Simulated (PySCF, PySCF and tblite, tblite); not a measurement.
# C3H5O+: a path driven as rotation about a bond, and NMR exchange, part 2 of 2

PySCF and tblite. Atoms count from 0. Earlier steps stand in the parts before.

### 10 Nudged elastic band, band settings drawn wide

Job settings and geometry (Å):

```
{"job": {"images": 11, "spring": 0.1, "start": "scan", "climb": false, "fmax": 0.1, "method": "GFN1-xTB", "steps": 200, "xc": "GFN1-xTB", "basis": "xTB", "kind": "neb"}, "charge": 1, "multiplicity": 1}
C      1.503844     0.060169    -0.336594
C      0.259847    -0.402818    -0.088600
C     -0.865063     0.452691    -0.145054
O     -2.063719     0.134617     0.064698
H      2.363472    -0.592787    -0.294741
H      1.691724     1.094884    -0.585592
H      0.102988    -1.447455     0.158872
H     -0.721057     1.507883    -0.393612
H     -2.258474    -0.801190     0.293402
```

What it wrote:

```text
image   E - E0 / eV
  0       0.0000
  1       0.0352
  2       0.1594
  3       0.3183
  4       0.4621
  5       0.5036
  6       0.4006
  7       0.2735
  8       0.1683
  9       0.1098
 10       0.1032
```

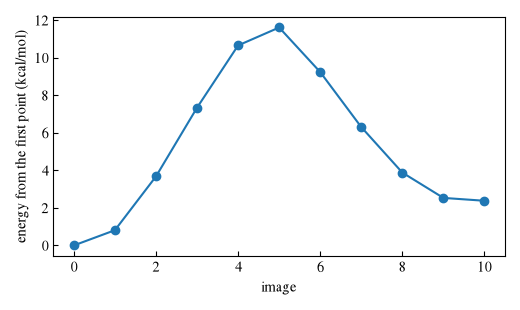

Energy along the band.

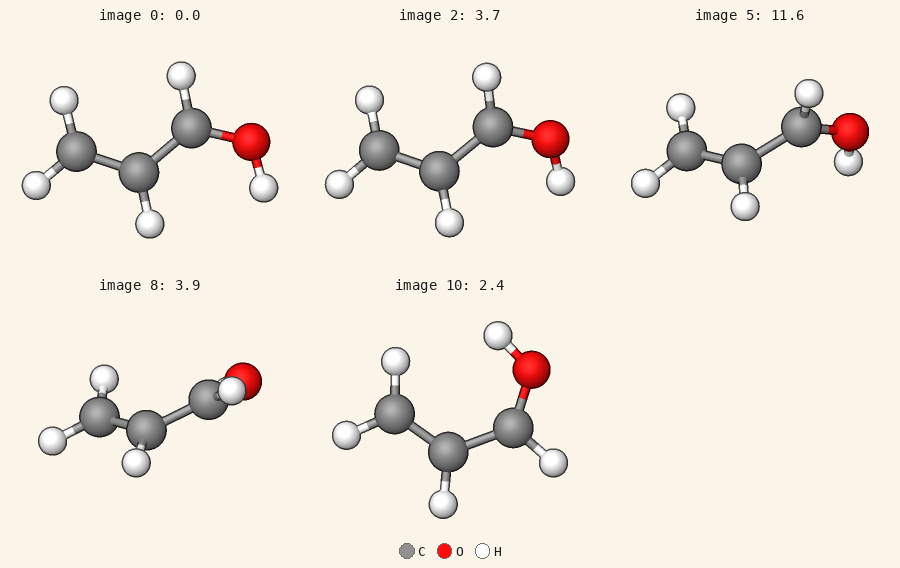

Images along the band, with energies in kcal/mol.

### 11 Shieldings, start: PBE0/pcSseg-2 in tetrahydrofuran

Changed since step 10:

```diff
@@ -1,2 +1,2 @@
-{"job": {"images": 11, "spring": 0.1, "start": "scan", "climb": false, "fmax": 0.1, "method": "GFN1-xTB", "steps": 200, "xc": "GFN1-xTB", "basis": "xTB", "kind": "neb"}, "charge": 1, "multiplicity": 1}
+{"job": {"kind": "nmr", "xc": "PBE0", "basis": "pcSseg-2", "solvent": "tetrahydrofuran", "pop": false}, "charge": 1, "multiplicity": 1}
 C      1.503844     0.060169    -0.336594
```

What it wrote:

```text
coarse grid: 7448 points
cycle   1  E = -192.1296086506  dE =  7.244e-01  |g| = 4.843e-01  |ddm| = 1.947e+00
cycle   2  E = -192.0770196797  dE =  5.259e-02  |g| = 7.329e-01  |ddm| = 5.229e-01
cycle   3  E = -192.1727971189  dE = -9.578e-02  |g| = 8.120e-02  |ddm| = 3.345e-01
cycle   4  E = -192.1737997755  dE = -1.003e-03  |g| = 3.762e-02  |ddm| = 5.607e-02
cycle   5  E = -192.1741175214  dE = -3.177e-04  |g| = 7.687e-03  |ddm| = 2.597e-02
cycle   6  E = -192.1741276493  dE = -1.013e-05  |g| = 4.060e-03  |ddm| = 6.557e-03
cycle   7  E = -192.1741318521  dE = -4.203e-06  |g| = 4.335e-04  |ddm| = 2.477e-03
final grid: 71696 points
cycle   8  E = -192.1708724314  dE = -6.670e-05  |g| = 7.280e-03  |ddm| = 3.411e-02
cycle   9  E = -192.1708590530  dE =  1.338e-05  |g| = 1.112e-02  |ddm| = 9.176e-03
cycle  10  E = -192.1708835370  dE = -2.448e-05  |g| = 1.402e-03  |ddm| = 5.501e-03
cycle  11  E = -192.1708839013  dE = -3.643e-07  |g| = 1.674e-04  |ddm| = 8.912e-04
cycle  12  E = -192.1708839055  dE = -4.281e-09  |g| = 1.005e-04  |ddm| = 1.465e-04
cycle  13  E = -192.1708839079  dE = -2.363e-09  |g| = 2.203e-05  |ddm| = 6.718e-05
cycle  14  E = -192.1708839080  dE = -1.111e-10  |g| = 7.114e-06  |ddm| = 1.500e-05
converged SCF energy = -192.1708839080

GIAO shielding tensors (ppm)
atom      isotropic    diamagn.    paramagn.     s11        s22        s33       span
  0 C      -15.931     251.949    -267.880   -153.762    -65.964    171.933    325.695
  1 C       44.677     255.987    -211.310    -47.596     27.477    154.149    201.745
  2 C      -31.422     251.470    -282.892   -142.800    -55.513    104.047    246.847
  3 O       38.860     382.213    -343.353   -148.606    -27.176    292.363    440.969
  4 H       22.553      28.303      -5.750     17.447     23.666     26.548      9.101
  5 H       22.780      29.583      -6.803     17.236     24.162     26.943      9.707
  6 H       24.054      31.442      -7.387     22.115     22.797     27.250      5.135
  7 H       22.183      28.316      -6.133     20.015     20.604     25.931      5.916
  8 H       20.222      27.469      -7.246     16.741     20.178     23.748      7.007
```

Wall time 15 s (1 thread of AMD EPYC 7R13, shared host); peak memory 0.85 GiB.

In short: HOMO -10.33 eV, LUMO -4.39 eV.

### 12 Single-point energy, saddle of leg 1: PBE0/pcSseg-2 in tetrahydrofuran

Job settings and geometry (Å):

```
{"job": {"kind": "sp", "xc": "PBE0", "basis": "pcSseg-2", "solvent": "tetrahydrofuran", "pop": false}, "charge": 1, "multiplicity": 1}
C      1.476610     0.016828     0.109372
C      0.273985    -0.341868    -0.305396
C     -0.983470     0.353076    -0.308581
O     -1.899791     0.258720     0.534338
H      2.322192    -0.641170     0.004791
H      1.660674     0.971994     0.574078
H      0.130592    -1.320256    -0.780251
H     -1.236409     0.983345    -1.172749
H     -1.744383    -0.280669     1.344398
```

What it wrote:

```text
coarse grid: 7448 points
cycle   1  E = -192.0884831271  dE =  7.787e-01  |g| = 5.334e-01  |ddm| = 1.957e+00
cycle   2  E = -192.0067557170  dE =  8.173e-02  |g| = 8.577e-01  |ddm| = 6.177e-01
cycle   3  E = -192.1456382368  dE = -1.389e-01  |g| = 1.055e-01  |ddm| = 3.754e-01
cycle   4  E = -192.1476531619  dE = -2.015e-03  |g| = 3.676e-02  |ddm| = 7.183e-02
cycle   5  E = -192.1479413478  dE = -2.882e-04  |g| = 4.750e-03  |ddm| = 2.443e-02
cycle   6  E = -192.1479450130  dE = -3.665e-06  |g| = 1.894e-03  |ddm| = 3.779e-03
final grid: 71696 points
cycle   7  E = -192.1446534560  dE = -5.807e-05  |g| = 8.535e-03  |ddm| = 2.554e-02
cycle   8  E = -192.1446352357  dE =  1.822e-05  |g| = 1.309e-02  |ddm| = 1.014e-02
cycle   9  E = -192.1446682571  dE = -3.302e-05  |g| = 1.309e-03  |ddm| = 5.804e-03
cycle  10  E = -192.1446685699  dE = -3.128e-07  |g| = 2.646e-04  |ddm| = 7.858e-04
cycle  11  E = -192.1446685805  dE = -1.059e-08  |g| = 1.690e-04  |ddm| = 2.289e-04
cycle  12  E = -192.1446685874  dE = -6.945e-09  |g| = 1.918e-05  |ddm| = 1.008e-04
cycle  13  E = -192.1446685875  dE = -7.276e-11  |g| = 6.390e-06  |ddm| = 1.543e-05
converged SCF energy = -192.1446685875
```

It took 7.5 s on 1 thread of AMD EPYC 7R13, shared host; peak memory 0.63 GiB.

In short: HOMO -9.68 eV, LUMO -4.17 eV.

### 13 Shieldings, end: PBE0/pcSseg-2 in tetrahydrofuran

Job settings and geometry (Å):

```
{"job": {"kind": "nmr", "xc": "PBE0", "basis": "pcSseg-2", "solvent": "tetrahydrofuran", "pop": false}, "charge": 1, "multiplicity": 1}
C      1.263924    -0.169838     0.176786
C      0.292945    -0.278971    -0.754814
C     -1.061666     0.102879    -0.543484
O     -1.574548     0.587688     0.495953
H      2.274586    -0.478110    -0.045825
H      1.109739     0.218043     1.175040
H      0.527616    -0.677837    -1.732521
H     -1.771798    -0.027431    -1.364855
H     -0.992863     0.731758     1.274573
```

What it wrote:

```text
coarse grid: 7448 points
cycle   1  E = -192.1209325028  dE =  7.294e-01  |g| = 4.924e-01  |ddm| = 1.948e+00
cycle   2  E = -192.0653554930  dE =  5.558e-02  |g| = 7.499e-01  |ddm| = 5.130e-01
cycle   3  E = -192.1657632788  dE = -1.004e-01  |g| = 8.411e-02  |ddm| = 3.254e-01
cycle   4  E = -192.1668966596  dE = -1.133e-03  |g| = 3.648e-02  |ddm| = 5.711e-02
cycle   5  E = -192.1671912580  dE = -2.946e-04  |g| = 6.483e-03  |ddm| = 2.545e-02
cycle   6  E = -192.1671978230  dE = -6.565e-06  |g| = 3.477e-03  |ddm| = 5.304e-03
cycle   7  E = -192.1672009144  dE = -3.091e-06  |g| = 5.696e-04  |ddm| = 2.234e-03
final grid: 71696 points
cycle   8  E = -192.1639238665  dE = -6.476e-05  |g| = 7.298e-03  |ddm| = 2.714e-02
cycle   9  E = -192.1639106786  dE =  1.319e-05  |g| = 1.117e-02  |ddm| = 8.977e-03
cycle  10  E = -192.1639349476  dE = -2.427e-05  |g| = 1.338e-03  |ddm| = 5.307e-03
cycle  11  E = -192.1639352812  dE = -3.336e-07  |g| = 1.484e-04  |ddm| = 8.306e-04
cycle  12  E = -192.1639352853  dE = -4.095e-09  |g| = 6.982e-05  |ddm| = 1.193e-04
cycle  13  E = -192.1639352863  dE = -1.029e-09  |g| = 2.330e-05  |ddm| = 5.185e-05
cycle  14  E = -192.1639352865  dE = -1.241e-10  |g| = 6.690e-06  |ddm| = 1.510e-05
converged SCF energy = -192.1639352865

GIAO shielding tensors (ppm)
atom      isotropic    diamagn.    paramagn.     s11        s22        s33       span
  0 C       -0.172     252.738    -252.910   -133.171    -54.035    186.689    319.860
  1 C       48.889     255.924    -207.035    -69.831     55.830    160.668    230.499
  2 C      -27.156     249.643    -276.799   -141.350    -54.973    114.855    256.204
  3 O       47.888     383.481    -335.593   -180.633    -11.489    335.785    516.418
  4 H       23.065      28.485      -5.421     18.993     23.489     26.712      7.719
  5 H       22.933      31.459      -8.526     18.026     23.485     27.288      9.262
  6 H       23.647      29.782      -6.135     21.616     22.519     26.806      5.191
  7 H       22.173      26.438      -4.264     19.967     21.083     25.470      5.503
  8 H       19.274      29.270      -9.996     15.263     20.030     22.529      7.266
```

It took 16 s on 1 thread of AMD EPYC 7R13, shared host; peak memory 0.9 GiB.

In short: HOMO -10.30 eV, LUMO -4.61 eV.

### 14 Second level: PBE0/pcSseg-2 + D3(BJ), IEF-PCM tetrahydrofuran

Job settings and geometry (Å):

```
{"job": {"smiles": "C=C[CH+]O", "charge": 1, "mult": 1, "motion": "rotation", "what": "allyl or dienyl ion", "atoms": [1, 2], "drives": [{"terms": [["t", [0, 1, 2, 3], 0.25], ["t", [0, 1, 2, 7], 0.25], ["t", [6, 1, 2, 3], 0.25], ["t", [6, 1, 2, 7], 0.25]], "by": 180, "n": 12}], "study": "path", "level": {"kind": "nmr", "xc": "PBE0", "basis": "pcSseg-2", "wide": true, "solvent": "tetrahydrofuran"}, "fields": [60, 200, 900], "first": 0, "seed": 609, "kind": "pathvar"}, "charge": 1, "multiplicity": 1}
C      1.503844     0.060169    -0.336594
C      0.259847    -0.402818    -0.088600
C     -0.865063     0.452691    -0.145054
O     -2.063719     0.134617     0.064698
H      2.363472    -0.592787    -0.294741
H      1.691724     1.094884    -0.585592
H      0.102988    -1.447455     0.158872
H     -0.721057     1.507883    -0.393612
H     -2.258474    -0.801190     0.293402
```

What it wrote:

```text
stationary points (kcal/mol above the start)
  n  kind          group   xTB      DFT    lowest mode
  0  minimum      Cs       0.00     0.00     174.1
  1  saddle       C1      11.95    16.45    -339.9
  2  minimum      Cs       3.05     4.28      67.5

GFN2-xTB energies: T/K, barrier G, reaction G (kcal/mol), k forward, k back (1/s)
 150.00    10.90     2.72   0.000818        7.5
 200.00    10.93     2.67       9.51    7.8e+03
 250.00    10.97     2.62   2.68e+03   5.22e+05
 298.15    11.02     2.58   1.03e+05   8.06e+06
 350.00    11.09     2.54   1.74e+06   6.73e+07
 400.00    11.16     2.51   1.33e+07   3.13e+08
 500.00    11.34     2.46   2.31e+08   2.76e+09

PBE0/pcSseg-2 + D3(BJ) energies: T/K, barrier G, reaction G (kcal/mol), k forward, k back (1/s)
 150.00    16.53     4.61   5.19e-12   2.71e-05
 200.00    16.56     4.56   6.76e-06      0.647
 250.00    16.60     4.51     0.0323        284
 298.15    16.65     4.47       7.77   1.47e+04
 350.00    16.72     4.43        533   3.13e+05
 400.00    16.79     4.40   1.12e+04   2.85e+06
 500.00    16.96     4.35   8.03e+05   6.42e+07

PBE0/pcSseg-2 + D3(BJ), IEF-PCM tetrahydrofuran energies: T/K, barrier G, reaction G (kcal/mol), k forward, k back (1/s)
 150.00    15.41     3.95   2.21e-10   0.000124
 200.00    15.44     3.89   0.000113       2.03
 250.00    15.48     3.85      0.307        706
 298.15    15.53     3.81       51.3   3.17e+04
 350.00    15.60     3.77   2.66e+03   6.01e+05
 400.00    15.67     3.74   4.57e+04   5.04e+06
 500.00    15.84     3.69   2.47e+06   1.01e+08
```

Wall time 99 s (1 thread of AMD EPYC 7R13, shared host); peak memory 0.95 GiB. This counts the runs that the step sums up.

Barriers by level (kcal/mol; entropies in cal/(mol K)). Zero-point and thermal terms come from xTB in every row. ΔG‡ leaves symmetry out; the rate counts equivalent paths (a factor of 2); effective ΔG‡, where given, is the barrier that would give that rate by Eyring's equation alone:

```tsv
level	ΔE‡	with zero-point	ΔH‡	ΔS‡	ΔG‡ (298 K)	ΔE of reaction	k at 298 K (1/s)	effective ΔG‡
GFN2-xTB	11.95	10.90	10.65	-1.2	11.02	3.05	1e+05	10.61
PBE0/pcSseg-2 + D3(BJ)	17.57	16.52	16.28	-1.2	16.65	4.94	7.8	16.24
PBE0/pcSseg-2 + D3(BJ), IEF-PCM tetrahydrofuran	16.45	15.41	15.16	-1.2	15.53	4.28	51	15.12
```

### 15 What came out

The summary covers parts 1 to 2.

| quantity | value |
| --- | --- |
| barrier (PBE0/pcSseg-2 + D3(BJ)) | ΔE‡ 17.6, ΔG‡(298 K) 16.6 kcal/mol |
| barrier (GFN2-xTB) | ΔE‡ 11.9 kcal/mol |
| rate at 298 K | 7.8 s⁻¹ |
| end of the path | 4.9 kcal/mol from the start |

In words: The barrier is 17.6 kcal/mol at the DFT level (xTB: 11.9); with thermal terms and the count of paths the DFT value gives a rate of 7.8 s⁻¹ at 298 K. An error of 1.4 kcal/mol changes that rate tenfold. PBE0/pcSseg-2 + D3(BJ), IEF-PCM tetrahydrofuran moves the barrier from 17.6 to 16.4 kcal/mol.
